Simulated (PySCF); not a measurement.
# Solver options tried on IrF2⁺ (quintet)

Aim: find out which solver settings change the answer for IrF2⁺ (quintet).

The runs use PySCF 2.14.0; each script names its method and basis.

2 further runs of the same task are left out: 2 that didn't finish.

**1. Where the work starts**

IrF2⁺ (quintet): 3 atoms, charge 1, spin multiplicity 5.

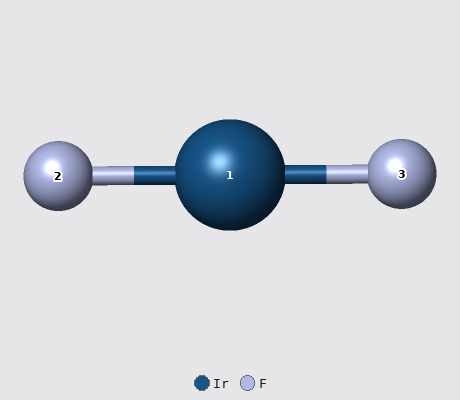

Start geometry, drawn with iridium blue, fluorine light blue; atoms are numbered from 1 in the order of the file.

As a file:

```
Ir    0.0000    0.0000    0.0000
F     1.8063    0.0000    0.0000
F    -1.8063    0.0000    0.0000
```

**2. The run that the others are compared with**

Contents of input.py:

```python
from pyscf import gto, scf

mol = gto.M(
    atom='Ir 0 0 0; F 1.8063 0 0; F -1.8063 0 0',
    basis='sbkjc',
    ecp={'Ir': 'sbkjc', 'F': 'sbkjc'},
    charge=1,
    spin=4,
    verbose=4,
)
mf = scf.UHF(mol)
mf.kernel()
mf.mulliken_pop()
mf.dip_moment()
print('orbital energies (hartree):', [e[max(0, n-3):n+3].round(4) for e, n in zip(mf.mo_energy, mol.nelec)])
```

On the command line:

```bash
$ OMP_NUM_THREADS=1 python input.py
```

The log of this run is left out.

In short: E(SCF) = -151.307307 Eh, 13 cycles, ⟨S²⟩ = 6.018.

The dipole of an ion depends on the origin. No search for the lowest state was made; open d or f shells can end in a higher solution. The quintet is typed in the script; nothing here shows that it is the ground state.

**3. Smearing width 0.005 hartree**

Variant 1 changes smearing width: none → 0.005 hartree.

input.py, as its differences from that of step 2:

```diff
@@ -11,2 +11,3 @@
 mf = scf.UHF(mol)
+mf = scf.addons.smearing_(mf, sigma=0.005, method='fermi')
 mf.kernel()
```

On the command line:

```bash
$ OMP_NUM_THREADS=1 python input.py
```

Output:

```text
PySCF version 2.14.0

[INPUT] verbose = 4
[INPUT] num. atoms = 3
[INPUT] num. electrons = 30
[INPUT] charge = 1
[INPUT] spin (= nelec alpha-beta = 2S) = 4
[INPUT] symmetry False subgroup None
[INPUT] Mole.unit = angstrom
[INPUT] Symbol           X                Y                Z      unit          X                Y                Z       unit  Magmom
[INPUT]  1 Ir     0.000000000000   0.000000000000   0.000000000000 AA    0.000000000000   0.000000000000   0.000000000000 Bohr   0.0
[INPUT]  2 F      1.806300000000   0.000000000000   0.000000000000 AA    3.413412298802   0.000000000000   0.000000000000 Bohr   0.0
[INPUT]  3 F     -1.806300000000   0.000000000000   0.000000000000 AA   -3.413412298802   0.000000000000   0.000000000000 Bohr   0.0

nuclear repulsion = 76.9025177802691
number of shells = 19
number of NR pGTOs = 85
number of NR cGTOs = 47
basis = sbkjc
ecp = {'Ir': 'sbkjc', 'F': 'sbkjc'}

******** <class 'pyscf.scf.smearing.SmearingUHF'> ********
method = SmearingUHF
initial guess = minao
damping factor = 0
level_shift factor = 0
DIIS = <class 'pyscf.scf.diis.CDIIS'>
diis_start_cycle = 1
diis_space = 8
diis_damp = 0
SCF conv_tol = 1e-09
SCF conv_tol_grad = None
SCF max_cycles = 50
direct_scf = True
direct_scf_tol = 1e-13
number electrons alpha = 17  beta = 13
Set gradient conv threshold to 3.16228e-05
init E= -147.2127470548
    sigma = 0.005  Optimized mu = 0.126538260235  entropy = 1.73621388615
    Total E(T) = -142.035415122523  Free energy = -142.044096191954  E0 = -142.039755657239
cycle= 1 E= -142.035415122523  delta_E= 5.18  |g|= 5.64  |ddm|= 6.54
    sigma = 0.005  Optimized mu = -1.62856295409  entropy = 1.54408650509
    Total E(T) = -143.676154270662  Free energy = -143.683874703188  E0 = -143.680014486925
cycle= 2 E= -143.676154270662  delta_E= -1.64  |g|= 5.69  |ddm|= 9.42
    sigma = 0.005  Optimized mu = -1.22345132242  entropy = 2.7924375907
    Total E(T) = -150.570347914831  Free energy = -150.584310102785  E0 = -150.577329008808
cycle= 3 E= -150.570347914831  delta_E= -6.89  |g|=  1.5  |ddm|= 7.39
    sigma = 0.005  Optimized mu = -0.737814877973  entropy = 2.7725887227
    Total E(T) = -150.784108424323  Free energy = -150.797971367937  E0 = -150.79103989613
cycle= 4 E= -150.784108424323  delta_E= -0.214  |g|= 0.932  |ddm|= 0.719
    sigma = 0.005  Optimized mu = -0.625146176898  entropy = 2.77258872224
    Total E(T) = -150.965397208026  Free energy = -150.979260151637  E0 = -150.972328679832
cycle= 5 E= -150.965397208026  delta_E= -0.181  |g|= 0.229  |ddm|= 0.35
    sigma = 0.005  Optimized mu = -0.551663009255  entropy = 2.77258872224
    Total E(T) = -150.980449252312  Free energy = -150.994312195923  E0 = -150.987380724118
cycle= 6 E= -150.980449252312  delta_E= -0.0151  |g|= 0.0521  |ddm|= 0.163
    sigma = 0.005  Optimized mu = -0.56372681322  entropy = 2.77258872224
    Total E(T) = -150.981099245608  Free energy = -150.994962189219  E0 = -150.988030717414
cycle= 7 E= -150.981099245608  delta_E= -0.00065  |g|= 0.00709  |ddm|= 0.0328
    sigma = 0.005  Optimized mu = -0.564188518534  entropy = 2.77258872223
    Total E(T) = -150.981141641073  Free energy = -150.995004584684  E0 = -150.988073112879
cycle= 8 E= -150.981141641073  delta_E= -4.24e-05  |g|= 0.00272  |ddm|= 0.0114
    sigma = 0.005  Optimized mu = -0.564519360519  entropy = 2.77258871318
    Total E(T) = -150.981147145115  Free energy = -150.995010088681  E0 = -150.988078616898
cycle= 9 E= -150.981147145115  delta_E= -5.5e-06  |g|= 0.00112  |ddm|= 0.00413
    sigma = 0.005  Optimized mu = -0.564318106973  entropy = 2.77258113192
    Total E(T) = -150.981148255339  Free energy = -150.995011160998  E0 = -150.988079708169
cycle= 10 E= -150.981148255339  delta_E= -1.11e-06  |g|= 0.000256  |ddm|= 0.00204
    sigma = 0.005  Optimized mu = -0.564309030067  entropy = 2.77228867565
    Total E(T) = -150.981177568961  Free energy = -150.995039012339  E0 = -150.98810829065
cycle= 11 E= -150.981177568961  delta_E= -2.93e-05  |g|= 0.0014  |ddm|= 0.00927
    sigma = 0.005  Optimized mu = -0.564301965791  entropy = 2.77258871905
    Total E(T) = -150.981147500267  Free energy = -150.995010443862  E0 = -150.988078972065
cycle= 12 E= -150.981147500267  delta_E= 3.01e-05  |g|= 9.42e-06  |ddm|= 0.011
    sigma = 0.005  Optimized mu = -0.564303398603  entropy = 2.77258872224
    Total E(T) = -150.981147500029  Free energy = -150.99501044364  E0 = -150.988078971834
cycle= 13 E= -150.981147500029  delta_E= 2.38e-10  |g|= 8.87e-07  |ddm|= 4.08e-05
    sigma = 0.005  Optimized mu = -0.564303534633  entropy = 2.77258872163
    Total E(T) = -150.981147500091  Free energy = -150.995010443699  E0 = -150.988078971895
Extra cycle  E= -150.981147500091  delta_E= -6.22e-11  |g|= 2.04e-06  |ddm|= 1.51e-05
converged SCF energy = -150.981147500091  <S^2> = -2.1316282e-14  2S+1 = 1
 ** Mulliken pop       alpha | beta **
pop of  0 Ir 5s        1.00849 | 1.00849
pop of  0 Ir 6s        0.07850 | 0.07850
pop of  0 Ir 7s       -0.00997 | -0.00997
pop of  0 Ir 8s        0.00783 | 0.00783
pop of  0 Ir 5px       0.98926 | 0.98926
pop of  0 Ir 5py       0.98539 | 0.98539
pop of  0 Ir 5pz       0.98539 | 0.98539
pop of  0 Ir 6px       0.00040 | 0.00040
pop of  0 Ir 6py       0.01783 | 0.01783
pop of  0 Ir 6pz       0.01783 | 0.01783
pop of  0 Ir 7px       0.00271 | 0.00271
pop of  0 Ir 7py      -0.00204 | -0.00204
pop of  0 Ir 7pz      -0.00204 | -0.00204
pop of  0 Ir 8px       0.02602 | 0.02602
pop of  0 Ir 8py       0.01888 | 0.01888
pop of  0 Ir 8pz       0.01888 | 0.01888
pop of  0 Ir 5dxy      0.49423 | 0.49423
pop of  0 Ir 5dyz      0.80234 | 0.80234
pop of  0 Ir 5dz^2     0.64240 | 0.64240
pop of  0 Ir 5dxz      0.49422 | 0.49422
pop of  0 Ir 5dx2-y2    0.32251 | 0.32251
pop of  0 Ir 6dxy      0.15343 | 0.15343
pop of  0 Ir 6dyz      0.19117 | 0.19117
pop of  0 Ir 6dz^2     0.17278 | 0.17278
pop of  0 Ir 6dxz      0.15342 | 0.15342
pop of  0 Ir 6dx2-y2    0.13600 | 0.13600
pop of  0 Ir 7dxy     -0.00210 | -0.00210
pop of  0 Ir 7dyz      0.00648 | 0.00648
pop of  0 Ir 7dz^2     0.00503 | 0.00503
pop of  0 Ir 7dxz     -0.00210 | -0.00210
pop of  0 Ir 7dx2-y2    0.00213 | 0.00213
pop of  1 F 2s        0.75426 | 0.75426
pop of  1 F 3s        0.22049 | 0.22049
pop of  1 F 2px       0.66931 | 0.66931
pop of  1 F 2py       0.69353 | 0.69353
pop of  1 F 2pz       0.69353 | 0.69353
pop of  1 F 3px       0.16390 | 0.16390
pop of  1 F 3py       0.22366 | 0.22366
pop of  1 F 3pz       0.22366 | 0.22366
pop of  2 F 2s        0.75426 | 0.75426
pop of  2 F 3s        0.22049 | 0.22049
pop of  2 F 2px       0.66931 | 0.66931
pop of  2 F 2py       0.69353 | 0.69353
pop of  2 F 2pz       0.69353 | 0.69353
pop of  2 F 3px       0.16390 | 0.16390
pop of  2 F 3py       0.22366 | 0.22366
pop of  2 F 3pz       0.22366 | 0.22366
In total            15.00000 | 15.00000
 ** Mulliken atomic charges   ( Nelec_alpha | Nelec_beta ) **
charge of  0Ir =      1.56934  (     7.71533      7.71533 )
charge of  1F =     -0.28467  (     3.64233      3.64233 )
charge of  2F =     -0.28467  (     3.64233      3.64233 )

WARN: System has nonzero charge 1; the dipole moment is origin-dependent.
Location of origin: [0. 0. 0.]

Dipole moment(X, Y, Z, Debye): -0.00000,  0.00000, -0.00000
orbital energies (hartree): [array([-0.5643, -0.5643, -0.3548, -0.133 , -0.133 , -0.1086]), array([-0.8995, -0.8969, -0.8138, -0.8138, -0.5643, -0.5643])]
```

It took 1.7 s on 1 thread of Arm Neoverse N1, shared host.

This run: E(SCF) = -150.981148 Eh, 13 cycles, ⟨S²⟩ = 0.000.

Smearing with one chemical potential does not keep the typed spin. The energy is that at the smeared occupations, without the entropy term. Smearing with one chemical potential need not keep the typed spin, and ⟨S²⟩ has no meaning at fractional occupations. Both spins end with the same levels: the smearing has lost the typed open shell.

**4. DIIS space 4**

Variant 2 changes DIIS space: default → 4.

input.py, as its differences from that of step 2:

```diff
@@ -11,2 +11,3 @@
 mf = scf.UHF(mol)
+mf.diis_space = 4
 mf.kernel()
```

On the command line:

```bash
$ OMP_NUM_THREADS=1 python input.py
```

Output:

```text
[... 21 set-up lines left out, the same as in an earlier log ...]
******** <class 'pyscf.scf.uhf.UHF'> ********
method = UHF
[... 5 set-up lines left out, the same as in an earlier log ...]
diis_space = 4
[... 8 set-up lines left out, the same as in an earlier log ...]
init E= -147.2127470548

[... the frontier-level lines of each cycle are left out ...]

cycle= 1 E= -142.929063639062  delta_E= 4.28  |g|= 2.84  |ddm|= 6.88

cycle= 2 E= -144.695949524021  delta_E= -1.77  |g|= 3.47  |ddm|= 9.35

cycle= 3 E= -150.921537218682  delta_E= -6.23  |g|= 0.887  |ddm|= 6.76
cycle= 4 E= -151.209837655612  delta_E= -0.288  |g|= 0.354  |ddm|= 0.733
cycle= 5 E= -151.290704461092  delta_E= -0.0809  |g|= 0.0834  |ddm|=  0.3
cycle= 6 E= -151.302754284589  delta_E= -0.012  |g|= 0.0595  |ddm|= 0.199
cycle= 7 E= -151.306333916766  delta_E= -0.00358  |g|= 0.0191  |ddm|= 0.16
cycle= 8 E= -151.307152510374  delta_E= -0.000819  |g|= 0.00732  |ddm|= 0.0667
cycle= 9 E= -151.307302713367  delta_E= -0.00015  |g|= 0.00168  |ddm|= 0.0318
cycle= 10 E= -151.30730703302  delta_E= -4.32e-06  |g|= 0.000559  |ddm|= 0.00652
cycle= 11 E= -151.307307374908  delta_E= -3.42e-07  |g|= 0.000193  |ddm|= 0.00116
cycle= 12 E= -151.307307433166  delta_E= -5.83e-08  |g|= 7e-05  |ddm|= 0.000562
cycle= 13 E= -151.307307436826  delta_E= -3.66e-09  |g|= 4.19e-05  |ddm|= 0.000124
cycle= 14 E= -151.307307439367  delta_E= -2.54e-09  |g|= 1.33e-05  |ddm|= 0.000114
cycle= 15 E= -151.307307439617  delta_E= -2.5e-10  |g|= 4.1e-06  |ddm|= 4.83e-05
Extra cycle  E= -151.307307439637  delta_E= -2.06e-11  |g|= 2.44e-06  |ddm|= 6.94e-06
converged SCF energy = -151.307307439637  <S^2> = 6.0177551  2S+1 = 5.007097
 ** Mulliken pop       alpha | beta **
pop of  0 Ir 5s        1.00377 | 1.01092
pop of  0 Ir 6s        0.53782 | 0.07643
pop of  0 Ir 7s       -0.05189 | -0.00858
pop of  0 Ir 8s        0.01879 | 0.01102
pop of  0 Ir 5px       0.99319 | 0.97856
pop of  0 Ir 5py       0.99602 | 0.97016
pop of  0 Ir 5pz       0.99602 | 0.97016
pop of  0 Ir 6px       0.01248 | 0.00299
pop of  0 Ir 6py       0.02058 | 0.02410
pop of  0 Ir 6pz       0.02058 | 0.02410
pop of  0 Ir 7px       0.00279 | 0.00309
pop of  0 Ir 7py      -0.00282 | -0.00206
pop of  0 Ir 7pz      -0.00282 | -0.00206
pop of  0 Ir 8px       0.02409 | 0.03776
pop of  0 Ir 8py       0.00694 | 0.03747
pop of  0 Ir 8pz       0.00694 | 0.03747
pop of  0 Ir 5dxy      0.87327 | 0.09851
pop of  0 Ir 5dyz      0.84140 | 0.00116
pop of  0 Ir 5dz^2     0.79608 | 0.65147
pop of  0 Ir 5dxz      0.87327 | 0.09851
pop of  0 Ir 5dx2-y2    0.72297 | 0.32316
pop of  0 Ir 6dxy      0.14539 | 0.09031
pop of  0 Ir 6dyz      0.15712 | 0.00025
pop of  0 Ir 6dz^2     0.16336 | 0.16307
pop of  0 Ir 6dxz      0.14539 | 0.09031
pop of  0 Ir 6dx2-y2    0.15976 | 0.13539
pop of  0 Ir 7dxy     -0.00232 | 0.00038
pop of  0 Ir 7dyz      0.00148 | 0.00001
pop of  0 Ir 7dz^2     0.00296 | 0.00503
pop of  0 Ir 7dxz     -0.00232 | 0.00038
pop of  0 Ir 7dx2-y2    0.00450 | 0.00304
pop of  1 F 2s        0.75751 | 0.74552
pop of  1 F 3s        0.21786 | 0.22352
pop of  1 F 2px       0.65964 | 0.66130
pop of  1 F 2py       0.76162 | 0.64723
pop of  1 F 2pz       0.76162 | 0.64723
pop of  1 F 3px       0.16966 | 0.17227
pop of  1 F 3py       0.21984 | 0.24334
pop of  1 F 3pz       0.21984 | 0.24334
pop of  2 F 2s        0.75751 | 0.74552
pop of  2 F 3s        0.21786 | 0.22352
pop of  2 F 2px       0.65964 | 0.66130
pop of  2 F 2py       0.76162 | 0.64723
pop of  2 F 2pz       0.76162 | 0.64723
pop of  2 F 3px       0.16966 | 0.17227
pop of  2 F 3py       0.21984 | 0.24334
pop of  2 F 3pz       0.21984 | 0.24334
In total            17.00000 | 13.00000
 ** Mulliken atomic charges   ( Nelec_alpha | Nelec_beta ) **
charge of  0Ir =      1.70269  (     9.46479      5.83252 )
charge of  1F =     -0.35135  (     3.76760      3.58374 )
charge of  2F =     -0.35135  (     3.76760      3.58374 )

WARN: System has nonzero charge 1; the dipole moment is origin-dependent.
Location of origin: [0. 0. 0.]

Dipole moment(X, Y, Z, Debye): -0.00000,  0.00000,  0.00000
orbital energies (hartree): [array([-0.8471, -0.8471, -0.8107, -0.1709, -0.1709, -0.1672]), array([-0.8499, -0.8499, -0.8404, -0.339 , -0.3013, -0.295 ])]
```

It took 1.6 s on 1 thread of Arm Neoverse N1, shared host.

Outcome: E(SCF) = -151.307307 Eh (no change), 15 cycles, ⟨S²⟩ = 6.018.

**5. Side by side**

| run | E(SCF) (hartree) | from base (eV) | cycles | gap, α spin (eV) |
| --- | --- | --- | --- | --- |
| base | -151.307307 | 0 | 13 | 17.41 |
| smearing width 0.005 hartree | -150.981148 | not comparable | 13 | n/a |
| DIIS space 4 | -151.307307 | 0.0000 | 15 | 17.41 |

Wall time on 1 thread of Arm Neoverse N1, shared host, start-up included: base 1.6 s; smearing width 0.005 hartree 1.7 s; DIIS space 4 1.6 s.

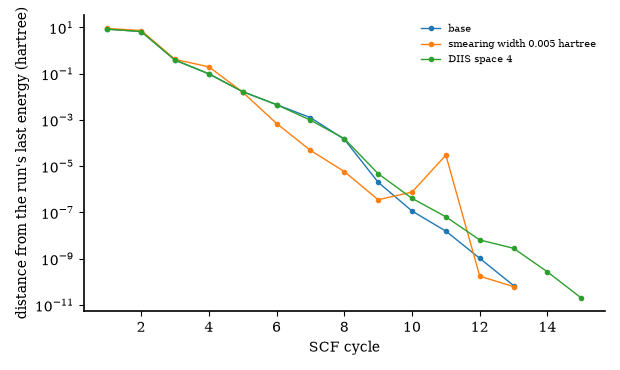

How each run approaches its own final energy.

The SCF energy stays the same, to the digits that matter, with DIIS space 4.
